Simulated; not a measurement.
# How the atoms sit in SnPb

SnPb, orthorhombic, space group Cmmm (No. 65), with a = 4.827 Å, b = 4.890 Å and c = 4.813 Å. This is the relaxed structure, by PBEsol.

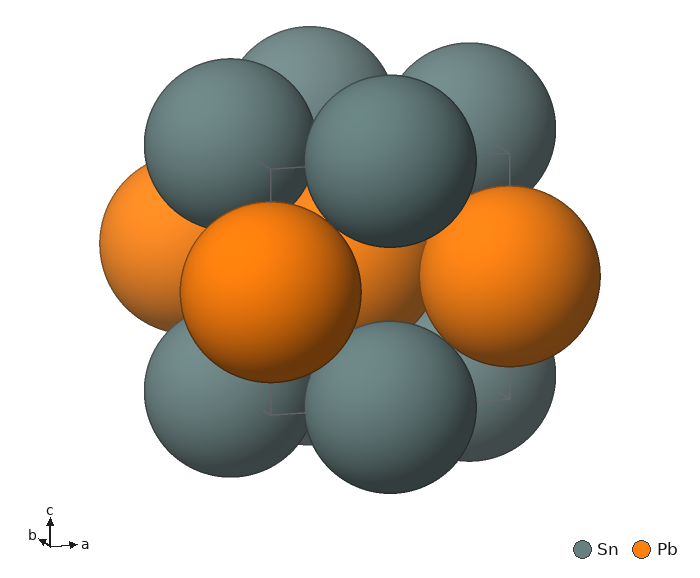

Balls are drawn so that nearest neighbours touch.

Around each Sn lie eight Pb and four Sn, at the corners of a cuboctahedron, 3.41–3.44 Å away. Around each Pb lie eight Sn and four Pb, at the corners of a cuboctahedron, 3.41–3.44 Å away.

With 2 formula units in a cell of 113.6 Å³ the density is 9.53 g/cm³. The structure was constructed for the calculation and doesn't come from an experiment.

Cost of the run (cell relaxation, PBEsol, SnPb, 4 atoms, k-mesh 10×10×8, cutoff 420 eV): 2.4 min of wall time on 4 threads of Arm Neoverse V1, shared host.
